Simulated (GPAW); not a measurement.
# Match the bands to the compounds

SnS₂ and SnSe₂ in single layers of one structure, both from a PBE calculation by GPAW. They differ in one element alone, S and Se, which stand in one column of the periodic table. Each panel has its zero at its own valence-band top.

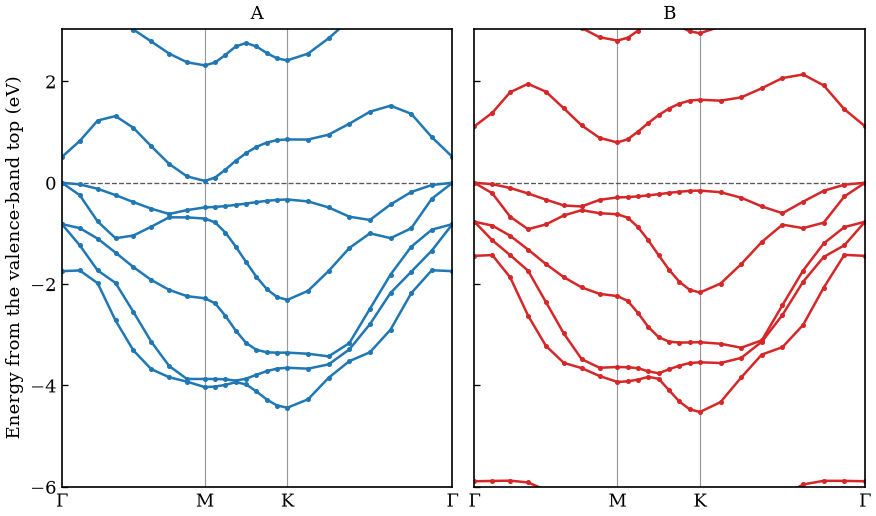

**Which panel shows which compound? The gap falls down the column in these runs.**

A is SnSe₂ and B is SnS₂.

| compound | a (Å) | gap on the path (eV) | kind | valence top | conduction bottom |
| --- | --- | --- | --- | --- | --- |
| SnS₂ | 3.61 | 0.80 | indirect | Γ | M |
| SnSe₂ | 3.79 | 0.04 | indirect | Γ | M |

Both gaps are indirect on this path. Spin–orbit coupling is left out, which matters most for the heaviest of them.

Wall times in the study that this comes from, which may hold more runs than are used here (GPAW, PBE, 3 atoms, cutoff 450 eV), all on 4 MPI ranks of Arm Neoverse V1, shared host:

| run | formula | k-mesh | wall time |
| --- | --- | --- | --- |
| SCF | SnS2 | 12×12×1 | 9.5 s |
| bands | SnS2 | – | 12 s |
| SCF | SnSe2 | 9×9×1 | 6.8 s |
| bands | SnSe2 | – | 9.8 s |

Each time is that of one step. Some steps read the files of earlier runs, which need not all be listed here.
